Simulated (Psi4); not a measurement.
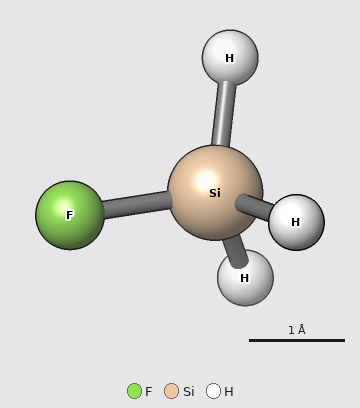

Fig. 1: The structure as given in the input (ball-and-stick view, seen at a tilt).

# Molecular dynamics of SiH$_{3}$F (part 1 of 2)

- system: SiH$_{3}$F
- method: MP2/pcseg-1, RHF (Psi4 1.11)

The geometry comes from this level: PBE0-D4/def2-TZVP.

**Input file (fh3si_ase.py)**
```python
import numpy as np
from ase.calculators.psi4 import Psi4
from ase.io import read
from ase import units
from ase.md.velocitydistribution import MaxwellBoltzmannDistribution, Stationary
from ase.md.verlet import VelocityVerlet

a = read('fh3si.xyz')
calc = Psi4(atoms=a, method='mp2', basis='pcseg-1', memory='1600MB', num_threads=1, charge=0, multiplicity=1, label='fh3si', reference='rhf')
calc.psi4.set_options({'freeze_core': True})
a.calc = calc

MaxwellBoltzmannDistribution(a, temperature_K=600.0, rng=np.random.default_rng(250))
Stationary(a)
dyn = VelocityVerlet(a, 0.5 * units.fs)
def show():
    ep, ek = a.get_potential_energy(), a.get_kinetic_energy()
    print(f'step {dyn.nsteps:3d}  Epot {ep:14.6f}  Ekin {ek:9.6f}  Etot {ep + ek:14.6f} eV  T {a.get_temperature():7.1f} K')
dyn.attach(show)
dyn.run(25)
```

**File fh3si.xyz**
```
5
FH3Si
F     -1.274600     0.162800     0.858000
Si     0.043300    -0.019300    -0.030700
H     -0.367800    -0.192600    -1.443700
H      0.768600    -1.217900     0.451600
H      0.880500     1.193400     0.123400
```

Hardware: 1 thread of AMD EPYC (Zen 5), 192 GiB of memory available, shared host.

Command:
```bash
python fh3si_ase.py
```

**Output**
```
gradient() will perform analytic gradient computation.
    SCF Algorithm Type (re)set to DF.

   => Loading Basis Set <=

    Name: PCSEG-1
    Role: ORBITAL
    Keyword: BASIS

         ---------------------------------------------------------
                                   SCF
                              RHF Reference
                        1 Threads,   1525 MiB Core
         ---------------------------------------------------------

  ==> Geometry <==

    Molecular point group: c1
    Full point group: C1

    Geometry (in Angstrom), charge = 0, multiplicity = 1:

       Center              X                  Y                   Z               Mass
    ------------   -----------------  -----------------  -----------------  -----------------
         F           -0.877086947426     0.112982614647     0.531302565486    18.998403162730
         SI           0.499046162266    -0.056265976961    -0.298972915075    27.976926534650
         H            0.214275036294    -0.384136049908    -1.741109726955     1.007825032230
         H            1.045299201666    -1.303796447896     0.305347568000     1.007825032230
         H            1.420924390731     1.120036145466    -0.280366141382     1.007825032230

  Running in c1 symmetry.

  Rotational constants: A =      2.82204  B =      0.46631  C =      0.46180 [cm^-1]
  Rotational constants: A =  84602.69885  B =  13979.64157  C =  13844.51192 [MHz]
  Nuclear repulsion =   62.400723622780092

  Charge       = 0
  Multiplicity = 1
  Electrons    = 26
  Nalpha       = 13
  Nbeta        = 13

  ==> Algorithm <==

  SCF Algorithm Type is DF.
  DIIS enabled.
  MOM disabled.
  Fractional occupation disabled.
  Guess Type is SAD.
  Energy threshold   = 1.00e-10
  Density threshold  = 1.00e-10
  Integral threshold = 1.00e-12

  ==> Primary Basis <==

  Basis Set: PCSEG-1
    Blend: PCSEG-1
    Number of shells: 23
    Number of basis functions: 47
    Number of Cartesian functions: 49
    Spherical Harmonics?: true
    Max angular momentum: 2

   => Loading Basis Set <=

    Name: (PCSEG-1 AUX)
    Role: JKFIT
    Keyword: DF_BASIS_SCF

  ==> Integral Setup <==

  DFHelper Memory: AOs need 0.005 GiB; user supplied 1.118 GiB.
  SCF_SUBTYPE=INCORE selected. In-core MEM_DF algorithm will be used.
  Using in-core AOs.

  ==> MemDFJK: Density-Fitted J/K Matrices <==

    J tasked:                   Yes
    K tasked:                   Yes
    wK tasked:                   No
    Memory [MiB]:              1144
    Algorithm:                 Core
    Schwarz Cutoff:           1E-12
    Mask sparsity (%):       0.0905
    Fitting Condition:        1E-10

   => Auxiliary Basis Set <=

  Basis Set: (PCSEG-1 AUX)
    Blend: DEF2-UNIVERSAL-JKFIT
    Number of shells: 81
    Number of basis functions: 259
    Number of Cartesian functions: 308
    Spherical Harmonics?: true
    Max angular momentum: 4

  Minimum eigenvalue in the overlap matrix is 1.5925931797E-02.
  Reciprocal condition number of the overlap matrix is 3.9603685145E-03.
    Using symmetric orthogonalization.

  ==> Pre-Iterations <==

  SCF Guess: Superposition of Atomic Densities via on-the-fly atomic UHF (no occupation information).

   -------------------------
    Irrep   Nso     Nmo
   -------------------------
     A         47      47
   -------------------------
    Total      47      47
   -------------------------

  ==> Iterations <==

                           Total Energy        Delta E     RMS |[F,P]|

   @DF-RHF iter SAD:  -389.41476653642030   -3.89415e+02   0.00000e+00
   @DF-RHF iter   1:  -390.06603670986379   -6.51270e-01   6.38599e-03 DIIS/ADIIS
   @DF-RHF iter   2:  -390.09647147402035   -3.04348e-02   4.15327e-03 DIIS/ADIIS
   @DF-RHF iter   3:  -390.10857782454730   -1.21064e-02   4.56441e-04 DIIS/ADIIS
   @DF-RHF iter   4:  -390.10908788874264   -5.10064e-04   4.97030e-05 DIIS
   @DF-RHF iter   5:  -390.10909596189043   -8.07315e-06   8.84581e-06 DIIS
   @DF-RHF iter   6:  -390.10909618678642   -2.24896e-07   1.53657e-06 DIIS
   @DF-RHF iter   7:  -390.10909619394783   -7.16142e-09   4.37761e-07 DIIS
   @DF-RHF iter   8:  -390.10909619458982   -6.41990e-10   8.96919e-08 DIIS
   @DF-RHF iter   9:  -390.10909619461586   -2.60343e-11   1.03467e-08 DIIS
   @DF-RHF iter  10:  -390.10909619461557    2.84217e-13   1.95739e-09 DIIS
   @DF-RHF iter  11:  -390.10909619461563   -5.68434e-14   4.57914e-10 DIIS
   @DF-RHF iter  12:  -390.10909619461501    6.25278e-13   8.82330e-11 DIIS
  Energy and wave function converged.

  ==> Post-Iterations <==

    Orbital Energies [Eh]
    ---------------------

    Doubly Occupied:

       1A    -68.813445     2A    -26.263554     3A     -6.174473
       4A     -4.291501     5A     -4.289488     6A     -4.289244
       7A     -1.591496     8A     -0.774812     9A     -0.669839
      10A     -0.666952    11A     -0.639821    12A     -0.498318
      13A     -0.481433

    Virtual:

      14A      0.103636    15A      0.148541    16A      0.165621
      17A      0.202333    18A      0.297446    19A      0.299504
      20A      0.344252    21A      0.444528    22A      0.616344
      23A      0.642109    24A      0.701447    25A      0.766089
      26A      0.784479    27A      1.142420    28A      1.171573
      29A      1.185068    30A      1.414628    31A      1.421470
      32A      1.462550    33A      2.048184    34A      2.129242
      35A      2.136393    36A      2.157097    37A      2.274854
      38A      2.302809    39A      2.365493    40A      2.568769
      41A      2.750979    42A      2.763013    43A      2.860269
      44A      2.863136    45A      2.934789    46A      2.962297
      47A      3.500340

    Final Occupation by Irrep:
              A
    DOCC [    13 ]
    NA   [    13 ]
    NB   [    13 ]

  @DF-RHF Final Energy:  -390.10909619461501

   => Energetics <=

    Nuclear Repulsion Energy =             62.4007236227800917
    One-Electron Energy =                -666.1308882719919211
    Two-Electron Energy =                 213.6210684545967808
    Total Energy =                       -390.1090961946150628

Computation Completed

Properties will be evaluated at   0.000000,   0.000000,   0.000000 [a0]

Properties computed using the SCF density matrix

 Multipole Moments:

 ------------------------------------------------------------------------------------
     Multipole            Electronic (a.u.)      Nuclear  (a.u.)        Total (a.u.)
 ------------------------------------------------------------------------------------

 L = 1.  Multiply by 2.5417464519 to convert [e a0] to [Debye]
 Dipole X            :         -2.7272288            3.3511692            0.6239404
 Dipole Y            :          0.7343465           -0.6401948            0.0941517
 Dipole Z            :          1.7967634           -2.1165424           -0.3197791
 Magnitude           :                                                    0.7074071

 ------------------------------------------------------------------------------------

	total time  =          0 seconds =       0.00 minutes

  //>>>>>>>>>>>>>>>>>>>>>>>>>>>>>>>>>>>//
  //               DFMP2               //
  //<<<<<<<<<<<<<<<<<<<<<<<<<<<<<<<<<<<//

   => Loading Basis Set <=

    Name: (PCSEG-1 AUX)
    Role: RIFIT
    Keyword: DF_BASIS_MP2

	 --------------------------------------------------------
	                          DF-MP2
	      2nd-Order Density-Fitted Moller-Plesset Theory
	              RMP2 Wavefunction,   1 Threads

	 --------------------------------------------------------

   => Auxiliary Basis Set <=

  Basis Set: (PCSEG-1 AUX)
    Blend: DEF2-SVP-RI
    Number of shells: 54
    Number of basis functions: 152
    Number of Cartesian functions: 173
    Spherical Harmonics?: true
    Max angular momentum: 3

	 --------------------------------------------------------
	                 NBF =    47, NAUX =   152
	 --------------------------------------------------------
	   CLASS    FOCC     OCC    AOCC    AVIR     VIR    FVIR
	   PAIRS       6      13       7      34      34       0
	 --------------------------------------------------------

  DFHelper Memory: AOs need 0.005 GiB; user supplied 1.118 GiB.
  SCF_SUBTYPE=INCORE selected. In-core MEM_DF algorithm will be used.
  Using in-core AOs.

         ------------------------------------------------------------
                                     CPHF
         ------------------------------------------------------------

  ==> Geometry <==

    Molecular point group: c1
    Full point group: C1

    Geometry (in Angstrom), charge = 0, multiplicity = 1:

       Center              X                  Y                   Z               Mass
    ------------   -----------------  -----------------  -----------------  -----------------
         F           -0.877086947426     0.112982614647     0.531302565486    18.998403162730
         SI           0.499046162266    -0.056265976961    -0.298972915075    27.976926534650
         H            0.214275036294    -0.384136049908    -1.741109726955     1.007825032230
         H            1.045299201666    -1.303796447896     0.305347568000     1.007825032230
         H            1.420924390731     1.120036145466    -0.280366141382     1.007825032230

  Nuclear repulsion =   62.400723622780092
  Reference energy  = -390.109096194615006

  ==> Basis Set <==

  Basis Set: PCSEG-1
    Blend: PCSEG-1
    Number of shells: 23
    Number of basis functions: 47
    Number of Cartesian functions: 49
    Spherical Harmonics?: true
    Max angular momentum: 2

   Number of roots    =         1
   Preconditioning    =    JACOBI
   Convergence cutoff =     1E-06
   Maximum iterations =       100

  ==> MemDFJK: Density-Fitted J/K Matrices <==

    J tasked:                   Yes
    K tasked:                   Yes
    wK tasked:                   No
    Memory [MiB]:              1144
    Algorithm:                 Core
    Schwarz Cutoff:           1E-12
    Mask sparsity (%):       0.0905
    Fitting Condition:        1E-10

   => Auxiliary Basis Set <=

  Basis Set: (PCSEG-1 AUX)
    Blend: DEF2-UNIVERSAL-JKFIT
    Number of shells: 81
    Number of basis functions: 259
    Number of Cartesian functions: 308
    Spherical Harmonics?: true
    Max angular momentum: 4

  ==> CPHF Iterations <==

  => Iterations <=

             Iter  Converged  Remaining    Residual
  CGR           1          0          1   1.056E-01
  CGR           2          0          1   1.230E-02
  CGR           3          0          1   3.353E-03
  CGR           4          0          1   7.002E-04
  CGR           5          0          1   7.857E-05
  CGR           6          0          1   1.184E-05
  CGR           7          0          1   2.588E-06
  CGR           8          1          0   5.706E-07

    CGRSolver converged.

  ==> DFCorrGrad: Density-Fitted Correlated Gradients <==

    Integrals threads:           1
    Memory [GiB]:            1.118
    Schwarz Cutoff:          0E+00
    Fitting Condition:       1E-10

   => Auxiliary Basis Set <=

  Basis Set: (PCSEG-1 AUX)
    Blend: DEF2-UNIVERSAL-JKFIT
    Number of shells: 81
    Number of basis functions: 259
    Number of Cartesian functions: 308
    Spherical Harmonics?: true
    Max angular momentum: 4

	-----------------------------------------------------------
	 ==================> DF-MP2 Energies <====================
	-----------------------------------------------------------
	 Reference Energy          =    -390.1090961946150060 [Eh]
	 Singles Energy            =      -0.0000000000000000 [Eh]
	 Same-Spin Energy          =      -0.0656847245587990 [Eh]
	 Opposite-Spin Energy      =      -0.2198275735294045 [Eh]
	 Correlation Energy        =      -0.2855122980882034 [Eh]
	 Total Energy              =    -390.3946084927031848 [Eh]
	-----------------------------------------------------------
	 ================> DF-SCS-MP2 Energies <==================
	-----------------------------------------------------------
	 SCS Same-Spin Scale       =       0.3333333333333333 [-]
	 SCS Opposite-Spin Scale   =       1.2000000000000000 [-]
	 SCS Same-Spin Energy      =      -0.0218949081862663 [Eh]
	 SCS Opposite-Spin Energy  =      -0.2637930882352854 [Eh]
	 SCS Correlation Energy    =      -0.2856879964215517 [Eh]
	 SCS Total Energy          =    -390.3947841910365355 [Eh]
	-----------------------------------------------------------

  -Total Gradient:
     Atom            X                  Y                   Z
    ------   -----------------  -----------------  -----------------
       1        0.013893620274    -0.013182885998    -0.005334793503
       2       -0.017188735605     0.023100851377     0.020076268320
       3        0.001278734880    -0.006302825089    -0.010760770190
       4       -0.006429911000    -0.008746922145     0.002058338659
       5        0.008446291452     0.005131781855    -0.006039043288

	total time  =          0 seconds =       0.00 minutes
```

**Standard output**
```
Memory set to   1.490 GiB by Python driver.
  Threads set to 1 by Python driver.

  Memory set to   1.490 GiB by Python driver.
  Threads set to 1 by Python driver.
step   0  Epot  -10623.274765  Ekin  0.286544  Etot  -10622.988221 eV  T   443.4 K
step   1  Epot  -10623.267575  Ekin  0.279344  Etot  -10622.988231 eV  T   432.2 K
step   2  Epot  -10623.254324  Ekin  0.266134  Etot  -10622.988191 eV  T   411.8 K
step   3  Epot  -10623.235656  Ekin  0.247553  Etot  -10622.988102 eV  T   383.0 K
step   4  Epot  -10623.212967  Ekin  0.224990  Etot  -10622.987977 eV  T   348.1 K
step   5  Epot  -10623.188228  Ekin  0.200392  Etot  -10622.987836 eV  T   310.1 K
step   6  Epot  -10623.163650  Ekin  0.175945  Etot  -10622.987705 eV  T   272.2 K
step   7  Epot  -10623.141281  Ekin  0.153672  Etot  -10622.987609 eV  T   237.8 K
step   8  Epot  -10623.122628  Ekin  0.135064  Etot  -10622.987563 eV  T   209.0 K
step   9  Epot  -10623.108418  Ekin  0.120848  Etot  -10622.987570 eV  T   187.0 K
step  10  Epot  -10623.098563  Ekin  0.110944  Etot  -10622.987618 eV  T   171.7 K
step  11  Epot  -10623.092320  Ekin  0.104632  Etot  -10622.987688 eV  T   161.9 K
step  12  Epot  -10623.088601  Ekin  0.100844  Etot  -10622.987757 eV  T   156.0 K
step  13  Epot  -10623.086314  Ekin  0.098507  Etot  -10622.987808 eV  T   152.4 K
step  14  Epot  -10623.084649  Ekin  0.096820  Etot  -10622.987829 eV  T   149.8 K
step  15  Epot  -10623.083247  Ekin  0.095428  Etot  -10622.987819 eV  T   147.7 K
step  16  Epot  -10623.082233  Ekin  0.094450  Etot  -10622.987784 eV  T   146.1 K
step  17  Epot  -10623.082135  Ekin  0.094401  Etot  -10622.987734 eV  T   146.1 K
step  18  Epot  -10623.083718  Ekin  0.096037  Etot  -10622.987681 eV  T   148.6 K
```

The Psi4 run behind this (5 atoms in its input) took 15 s (wall time) on one thread of AMD EPYC 9R45 (Zen 5). The machine was shared with other jobs.
